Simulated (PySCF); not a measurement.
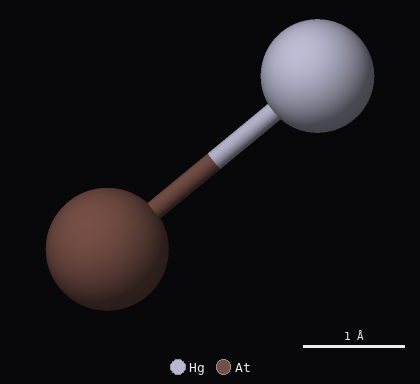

A diatomic species, drawn at its wB97X/def2-SVP bond length. State: charge +1, singlet. Program: PySCF 2.14.0; Hg def2-SVP with ECP60, At def2-SVP with ECP60; scalar-relativistic core potentials.

Give the equilibrium distance, the harmonic wavenumber and the dissociation energy to ground-configuration atoms with B2PLYP/def2-SVP; CCSD(T)/def2-SVP; HF/def2-SVP; r2SCAN/def2-SVP; r2SCANh/def2-SVP; wB97X/def2-SVP.

The species is HgAt(+).

```
           level  r_e (Å)  ω_e (cm⁻¹)  D_e (eV)
 B2PLYP/def2-SVP    2.720         148      1.62
CCSD(T)/def2-SVP    2.728         147      1.39
     HF/def2-SVP    2.721         154      1.05
 r2SCAN/def2-SVP    2.697         152      1.76
r2SCANh/def2-SVP    2.690         155      1.74
  wB97X/def2-SVP    2.705         154      1.96
```
